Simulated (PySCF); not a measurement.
# C7H9FO: a tour of settings, part 2 of 2

PySCF 2.14.0. Atoms count from 0. The steps go on from the part before.

### Step 4. Excited states and response: BP86/SBKJC-VDZ

The job: settings as JSON, then the geometry in Å.

```
{"job": {"kind": "uv", "xc": "BP86", "basis": "SBKJC-VDZ", "nstates": 25, "ntriplets": 0, "tda": false, "max_iter": 3, "scf": {"max_cycle": 83}}, "charge": 0, "multiplicity": 1}
C      2.089678    -0.725485    -0.264396
C      1.656896     0.261501     0.811295
C      0.566729     1.221558     0.310933
C     -0.705690     0.507958     0.015067
C     -1.255018     0.062117    -1.148536
C     -2.474424    -0.587735    -0.812437
C     -2.551765    -0.477349     0.534761
F     -3.478402    -0.899431     1.389303
O     -1.508935     0.171303     1.059968
H      1.245291    -1.323067    -0.599337
H      2.497718    -0.197420    -1.123325
H      2.854664    -1.394858     0.121350
H      1.278377    -0.281077     1.679328
H      2.518573     0.849716     1.132044
H      0.377809     1.973896     1.079305
H      0.905829     1.721783    -0.596913
H     -0.851030     0.182498    -2.132339
H     -3.175060    -1.059592    -1.467727
```

Method: TDDFT BP86/SBKJC-VDZ, vertical, gas phase, core orbitals frozen in the response.

Output:

```text
final grid: 149616 points
cycle   1  E = -82.3557589785  dE = -1.947e+00  |g| = 3.608e+00  |ddm| = 1.882e+01
cycle   2  E = -73.8609141602  dE =  8.495e+00  |g| = 5.675e+00  |ddm| = 1.813e+01
cycle   3  E = -83.5460682916  dE = -9.685e+00  |g| = 2.250e+00  |ddm| = 1.308e+01
cycle   4  E = -84.9113984182  dE = -1.365e+00  |g| = 9.330e-01  |ddm| = 9.405e+00
cycle   5  E = -85.0273721827  dE = -1.160e-01  |g| = 6.098e-01  |ddm| = 2.059e+00
cycle   6  E = -85.1274667551  dE = -1.001e-01  |g| = 1.189e-01  |ddm| = 1.266e+00
cycle   7  E = -85.1307722505  dE = -3.305e-03  |g| = 5.231e-02  |ddm| = 3.238e-01
cycle   8  E = -85.1314476977  dE = -6.754e-04  |g| = 1.805e-02  |ddm| = 1.153e-01
cycle   9  E = -85.1315277056  dE = -8.001e-05  |g| = 4.423e-03  |ddm| = 3.952e-02
cycle  10  E = -85.1315325305  dE = -4.825e-06  |g| = 1.697e-03  |ddm| = 1.319e-02
cycle  11  E = -85.1315334896  dE = -9.592e-07  |g| = 3.292e-04  |ddm| = 4.682e-03
cycle  12  E = -85.1315334838  dE =  5.883e-09  |g| = 8.688e-05  |ddm| = 9.091e-04
cycle  13  E = -85.1315334582  dE =  2.558e-08  |g| = 5.582e-05  |ddm| = 3.309e-04
cycle  14  E = -85.1315334861  dE = -2.790e-08  |g| = 8.996e-06  |ddm| = 1.224e-04
cycle  15  E = -85.1315334861  dE =  1.251e-12  |g| = 8.947e-06  |ddm| = 3.154e-05
converged SCF energy = -85.1315334861

Static polarisability (au): isotropic 70.621, principal 51.776 71.190 88.898

Singlet excitations
state   eV       nm        f      main configurations
  1   6.0724    204.2   0.25765   H->L 0.95
  2   6.5773    188.5   0.00614   H->L+1 0.60, H-1->L 0.37
  3   7.0707    175.3   0.00441   H->L+2 0.99
  4   7.5578    164.0   0.00211   H-2->L 0.92
  5   7.6904    161.2   0.00345   H-3->L 0.95
  6   7.9520    155.9   0.01877   H-4->L 0.95
  7   8.2417    150.4   0.02012   H->L+3 0.93
  8   8.3611    148.3   0.18189   H->L+4 0.38, H-1->L 0.29, H->L+1 0.16
  9   8.6120    144.0   0.09224   H->L+4 0.56, H-1->L 0.14, H->L+1 0.09
 10   8.6490    143.4   0.00836   H-1->L+2 0.88
 11   8.7439    141.8   0.00691   H-5->L 0.83
 12   8.8529    140.0   0.12117   H-2->L+1 0.54, H-1->L+1 0.33
 13   8.8756    139.7   0.00711   H->L+5 0.93
 14   8.9774    138.1   0.00768   H->L+6 0.89
 15   9.0121    137.6   0.01890   H-3->L+1 0.62, H-2->L+1 0.16, H-1->L+1 0.10
 16   9.0800    136.5   0.08249   H-1->L+1 0.37, H-3->L+1 0.33, H-2->L+1 0.21
 17   9.1360    135.7   0.00041   H-6->L 0.88
 18   9.2547    134.0   0.02845   H-4->L+1 0.76
 19   9.3681    132.3   0.00479   H-7->L 0.72, H-8->L 0.12
 20   9.4056    131.8   0.01315   H->L+7 0.68, H-8->L 0.13, H-7->L 0.08
 21   9.4673    131.0   0.01453   H-8->L 0.71, H->L+7 0.15
 22   9.5142    130.3   0.00499   H->L+8 0.90
 23   9.5357    130.0   0.00216   H-2->L+2 0.92
 24   9.6587    128.4   0.00617   H-3->L+2 0.99
 25   9.7713    126.9   0.00573   H->L+9 0.71, H-4->L+2 0.22
```

It took 28 s on 1 thread of Intel Xeon Platinum 8259CL at 2.50GHz, shared host; peak memory 0.49 GiB.

Diagnosis: The SCF converged, but the response equations did not within 3 iterations. The remedy is to allow more iterations. Numbers from the part that failed are no properties of the molecule.

### Step 5. NMR shieldings: LC-wPBE/6-311G**

The job, as its differences from that of step 4:

```diff
@@ -1,2 +1,2 @@
-{"job": {"kind": "uv", "xc": "BP86", "basis": "SBKJC-VDZ", "nstates": 25, "ntriplets": 0, "tda": false, "max_iter": 3, "scf": {"max_cycle": 83}}, "charge": 0, "multiplicity": 1}
+{"job": {"kind": "nmr", "xc": "LC-wPBE", "basis": "6-311G**", "pop": false}, "charge": 0, "multiplicity": 1}
 C      2.089678    -0.725485    -0.264396
```

Method: GIAO LC-wPBE/6-311G** NMR shielding, non-relativistic, gas phase.

Output:

```text
coarse grid: 15360 points
cycle   1  E = -446.9326311293  dE =  2.143e+00  |g| = 7.204e-01  |ddm| = 3.561e+00
cycle   2  E = -446.9618569523  dE = -2.923e-02  |g| = 7.008e-01  |ddm| = 8.431e-01
cycle   3  E = -447.0362541971  dE = -7.440e-02  |g| = 6.291e-02  |ddm| = 3.871e-01
cycle   4  E = -447.0370095132  dE = -7.553e-04  |g| = 3.098e-02  |ddm| = 7.807e-02
cycle   5  E = -447.0372026864  dE = -1.932e-04  |g| = 1.159e-02  |ddm| = 3.180e-02
cycle   6  E = -447.0372350695  dE = -3.238e-05  |g| = 2.576e-03  |ddm| = 1.145e-02
cycle   7  E = -447.0372368960  dE = -1.827e-06  |g| = 1.236e-03  |ddm| = 3.280e-03
final grid: 149616 points
cycle   8  E = -447.0345231927  dE = -9.975e-05  |g| = 9.185e-03  |ddm| = 3.312e-02
cycle   9  E = -447.0345240201  dE = -8.273e-07  |g| = 9.118e-03  |ddm| = 1.133e-02
cycle  10  E = -447.0345358802  dE = -1.186e-05  |g| = 7.324e-04  |ddm| = 5.770e-03
cycle  11  E = -447.0345359767  dE = -9.649e-08  |g| = 3.061e-04  |ddm| = 6.969e-04
cycle  12  E = -447.0345359987  dE = -2.200e-08  |g| = 8.842e-05  |ddm| = 3.027e-04
cycle  13  E = -447.0345360004  dE = -1.671e-09  |g| = 3.675e-05  |ddm| = 1.053e-04
cycle  14  E = -447.0345360007  dE = -3.367e-10  |g| = 8.341e-06  |ddm| = 4.231e-05
converged SCF energy = -447.0345360007

GIAO shielding tensors (ppm)
atom      isotropic    diamagn.    paramagn.     s11        s22        s33       span
  0 C      181.383     245.771     -64.388    168.933    181.087    194.128     25.195
  1 C      171.262     243.941     -72.679    164.873    168.255    180.657     15.784
  2 C      162.169     241.599     -79.430    150.754    163.929    171.824     21.070
  3 C       42.363     259.285    -216.923    -42.098     61.189    107.997    150.094
  4 C       75.692     256.074    -180.382    -15.693     80.898    161.872    177.566
  5 C      102.628     258.898    -156.269     45.597     91.101    171.187    125.589
  6 C       25.186     253.186    -228.000    -44.382     59.176     60.765    105.147
  7 F      305.453     465.220    -159.767    226.559    339.836    349.964    123.405
  8 O       64.022     396.894    -332.872    -46.044     29.009    209.102    255.146
  9 H       31.051      30.925       0.126     25.579     32.251     35.323      9.744
 10 H       31.534      30.634       0.899     27.792     28.785     38.023     10.231
 11 H       31.172      29.655       1.516     26.328     28.248     38.938     12.609
 12 H       30.621      30.839      -0.218     25.693     30.003     36.168     10.475
 13 H       30.590      30.647      -0.057     25.370     28.878     37.522     12.152
 14 H       29.273      30.240      -0.967     24.662     28.130     35.027     10.365
 15 H       29.909      31.319      -1.410     25.901     28.847     34.979      9.078
 16 H       25.875      33.153      -7.278     23.570     25.194     28.860      5.291
 17 H       26.609      30.397      -3.788     23.572     26.978     29.277      5.705
```

Run time: 93 s. Hardware: 1 thread of Intel Xeon Platinum 8259CL at 2.50GHz, shared host; peak memory 0.99 GiB.

This run: δ C6 169.7, C3 152.5, C4 119.2, C5 92.2, H16 6.29, H17 5.55 ppm.

### Step 6. NMR shieldings: PBE0/6-31G*

The job, as its differences from that of step 5:

```diff
@@ -1,2 +1,2 @@
-{"job": {"kind": "nmr", "xc": "LC-wPBE", "basis": "6-311G**", "pop": false}, "charge": 0, "multiplicity": 1}
+{"job": {"kind": "nmr", "xc": "PBE0", "basis": "6-31G*", "pop": true, "scf": {"guess": "vsap"}}, "charge": 0, "multiplicity": 1}
 C      2.089678    -0.725485    -0.264396
```

With the program's defaults for keys left out, this is: GIAO PBE0/6-31G* NMR shielding, non-relativistic, gas phase.

Output:

```text
final grid: 149616 points
cycle   1  E = -443.6582567377  dE =  1.181e+00  |g| = 3.394e+00  |ddm| = 7.853e+00
cycle   2  E = -416.2185154992  dE =  2.744e+01  |g| = 8.654e+00  |ddm| = 1.317e+01
cycle   3  E = -445.2901906738  dE = -2.907e+01  |g| = 2.436e+00  |ddm| = 1.105e+01
cycle   4  E = -446.6379923353  dE = -1.348e+00  |g| = 4.985e-01  |ddm| = 2.540e+00
cycle   5  E = -446.6107388638  dE =  2.725e-02  |g| = 6.540e-01  |ddm| = 9.903e-01
cycle   6  E = -446.6962502388  dE = -8.551e-02  |g| = 6.820e-02  |ddm| = 5.470e-01
cycle   7  E = -446.6971468595  dE = -8.966e-04  |g| = 3.917e-02  |ddm| = 1.052e-01
cycle   8  E = -446.6974607091  dE = -3.138e-04  |g| = 9.826e-03  |ddm| = 3.642e-02
cycle   9  E = -446.6974752078  dE = -1.450e-05  |g| = 4.444e-03  |ddm| = 1.114e-02
cycle  10  E = -446.6974795612  dE = -4.353e-06  |g| = 8.903e-04  |ddm| = 4.995e-03
cycle  11  E = -446.6974797375  dE = -1.763e-07  |g| = 2.887e-04  |ddm| = 1.080e-03
cycle  12  E = -446.6974797568  dE = -1.929e-08  |g| = 6.553e-05  |ddm| = 3.001e-04
cycle  13  E = -446.6974797577  dE = -9.120e-10  |g| = 2.472e-05  |ddm| = 7.186e-05
converged SCF energy = -446.6974797577

GIAO shielding tensors (ppm)
atom      isotropic    diamagn.    paramagn.     s11        s22        s33       span
  0 C      182.927     248.694     -65.768    170.962    183.223    194.595     23.633
  1 C      172.424     243.481     -71.058    166.463    169.357    181.451     14.987
  2 C      164.779     248.358     -83.579    154.259    166.619    173.460     19.200
  3 C       61.070     251.770    -190.700     -7.682     74.947    115.947    123.629
  4 C       90.126     262.573    -172.447     14.477     90.960    164.940    150.464
  5 C      114.564     260.212    -145.648     69.601     99.313    174.779    105.178
  6 C       45.050     253.175    -208.125    -12.162     72.691     74.620     86.782
  7 F      306.458     466.321    -159.863    225.280    335.640    358.455    133.175
  8 O       82.361     402.548    -320.186    -19.947     45.710    221.321    241.268
  9 H       31.170      31.540      -0.370     25.886     32.516     35.107      9.222
 10 H       31.766      31.156       0.610     28.276     29.203     37.820      9.545
 11 H       31.420      30.167       1.253     26.806     28.775     38.678     11.871
 12 H       30.736      30.870      -0.134     25.998     30.272     35.937      9.939
 13 H       30.745      30.272       0.472     25.809     29.262     37.164     11.355
 14 H       29.478      30.338      -0.860     25.153     28.534     34.748      9.596
 15 H       30.122      31.686      -1.564     26.318     29.313     34.734      8.416
 16 H       26.475      32.549      -6.075     24.090     26.236     29.097      5.007
 17 H       27.305      27.930      -0.625     24.325     27.391     30.199      5.875
```

Wall time 45 s (1 thread of Intel Xeon Platinum 8259CL at 2.50GHz, shared host); peak memory 0.77 GiB.

This run: δ C6 151.3, C3 135.3, C4 106.3, C5 81.8, H16 5.94, H17 5.11 ppm.

### Step 7. Run by run: NMR shifts

Shifts (ppm) of some atoms, chosen among heavy atoms and hydrogens apart, with basis size and wall time:

```
             run     C6     C3     C4    C5   H16   H17     O8  functions  time
   PBE0/pcSseg-0  179.8  156.7  122.3  98.0  6.14  5.44  297.9         99  42 s
LC-wPBE/6-311G**  169.7  152.5  119.2  92.2  6.29  5.55  283.8        216  93 s
     PBE0/6-31G*  151.3  135.3  106.3  81.8  5.94  5.11  243.6        144  45 s
```

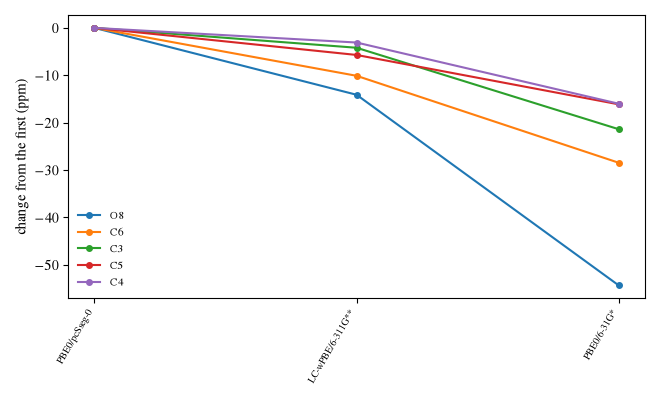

How five of the tabulated atoms move from run to run.

### Step 8. Summary of results

The summary covers parts 1 to 2.

| quantity | value |
| --- | --- |
| ¹³C shifts against TMS (PBE0/pcSseg-0) | 179.8, 156.7, 122.3, 98.0, 35.0, 24.3, 15.3 ppm |
| ¹H shifts against TMS (PBE0/pcSseg-0, means over atoms taken as alike) | 6.14, 5.44, 2.66, 1.57, 1.05 ppm |
| ¹⁹F shifts against CFCl3 (PBE0/pcSseg-0) | -120.6 ppm |
| ¹⁷O shifts against H2O (PBE0/pcSseg-0) | 297.9 ppm |
| surface potential, least and greatest | -1.18 V and 1.20 V |
| lowest singlet (PBE0/def2-SVPD) | 5.86 eV (211 nm), f = 0.090 |
| brightest single state of those computed | state 2, 6.05 eV, f = 0.146 |
| lowest triplet | 3.93 eV |
| range of the shift of O8 | 243.6 to 297.9 ppm |
| property runs in this session | 5, of which 1 failed and 0 gave unsound results |

Single values in the summary come from the first run of each kind that ended normally (PBE0/pcSseg-0; PBE0/def2-SVPD), which need not be the best level. At PBE0/pcSseg-0: The largest span, 315 ppm, is at O8, where the paramagnetic term is -367 ppm. NICS(1)zz of -21 ppm above the planar ring from C3 marks a diatropic (aromatic) ring current. The lowest singlet, at 5.86 eV, is HOMO→LUMO 0.52, HOMO→LUMO+1 0.45 and is bright; of the 3 states computed, the strongest absorption comes from state 2 at 6.05 eV. The lowest triplet lies 1.94 eV below the lowest singlet (triplets in Tamm-Dancoff, singlets in full TDDFT). In ppm, O8 moves most: its shift spreads over 54.3 ppm, from 243.6 (PBE0/6-31G*) to 297.9 (PBE0/pcSseg-0).
